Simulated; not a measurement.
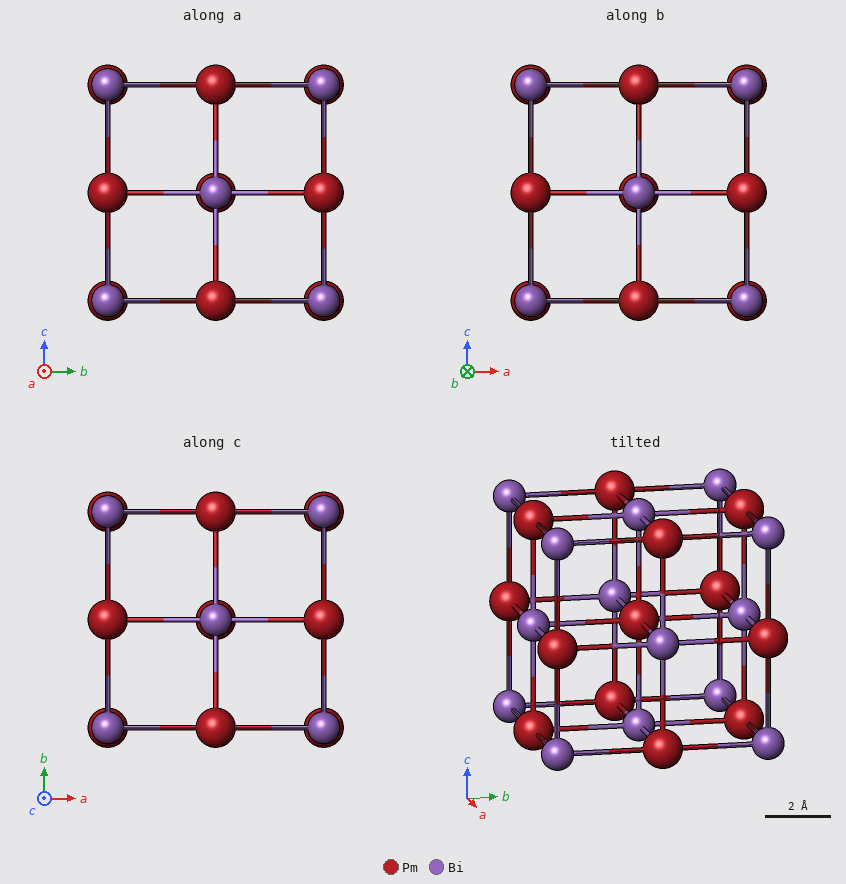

The figure gives a ball-and-stick picture of the atoms, viewed along the a axis, along the b axis, along the c axis and slightly off an axis. One conventional unit cell is framed, with atoms on its boundary repeated.

Lattice parameters: a = 6.7129 Å, b = 6.7129 Å, c = 6.7129 Å, α = 90.000°, β = 90.000°, γ = 90.000°.

Set out the cell and atoms as a CIF with its space group and independent sites.

Answer.
```cif
data_structure
_symmetry_space_group_name_H-M 'F m -3 m'
_symmetry_Int_Tables_number 225
_cell_length_a 6.7129
_cell_length_b 6.7129
_cell_length_c 6.7129
_cell_angle_alpha 90.000
_cell_angle_beta 90.000
_cell_angle_gamma 90.000
_cell_volume 302.51
loop_
_atom_site_label
_atom_site_type_symbol
_atom_site_symmetry_multiplicity
_atom_site_Wyckoff_symbol
_atom_site_fract_x
_atom_site_fract_y
_atom_site_fract_z
_atom_site_occupancy
Pm1 Pm 4 b 0.5000 0.0000 0.0000 1
Bi1 Bi 4 a 0.0000 0.0000 0.0000 1
```

Its origin is a structure type filled with these elements by a generator (whether the compound takes this form wasn't checked). The cell was then strained or its atoms displaced on purpose. The program was used for an electronic-structure calculation on it.

The PBE single point behind this (2 atoms in its input) took 91 s of wall time on 2 threads of Intel Xeon Platinum 8375C (Ice Lake), with a peak memory of 1.1 GiB. Command: `dft run input.yaml --threads 2 --pin off --max-ram 2662MiB --backend cpu --events-out ev --progress --plain --runs-dir out`. The host was shared, so the time is rough. The program was a development build.
